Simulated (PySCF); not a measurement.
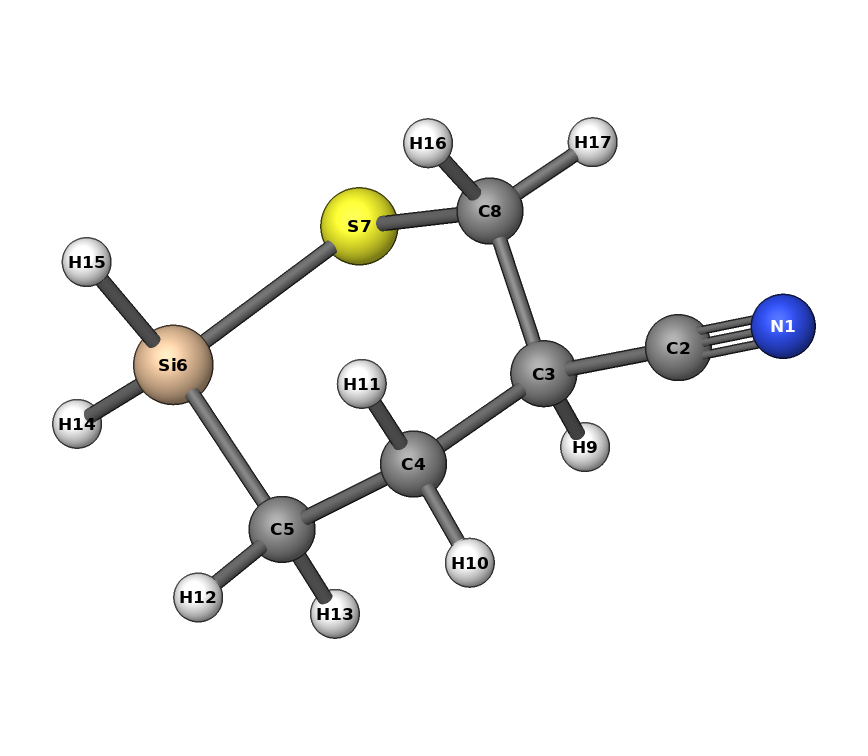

The questions are on ESP-fitted charges. The geometry was computed by an optimisation with GFN2-xTB. No frequency run is at hand to confirm it as a minimum. Method: PBE0/pcSseg-1, gas phase (PySCF 2.14.0).

Give the ESP-fitted charges atom by atom.

```tsv
atom	value (e)
N1	−0.42
C2	0.17
C3	0.30
C4	−0.09
C5	−0.40
Si6	0.40
S7	−0.26
C8	−0.50
H9	0.06
H10	0.07
H11	0.08
H12	0.14
H13	0.12
H14	−0.04
H15	−0.07
H16	0.19
H17	0.26
```

The geometry is semi-empirical. Around Si such bond lengths and angles can be off by a tenth of an ångström or more and by several degrees, and values that hang on the shape move with them.

The PBE0/pcSseg-1 NMR shielding run behind this (17 atoms in its input) took 2.1 min of wall time on one thread of Intel Xeon at 2.5 GHz, with a peak memory of 0.86 GiB. The host was shared with other jobs, which can slow a run.
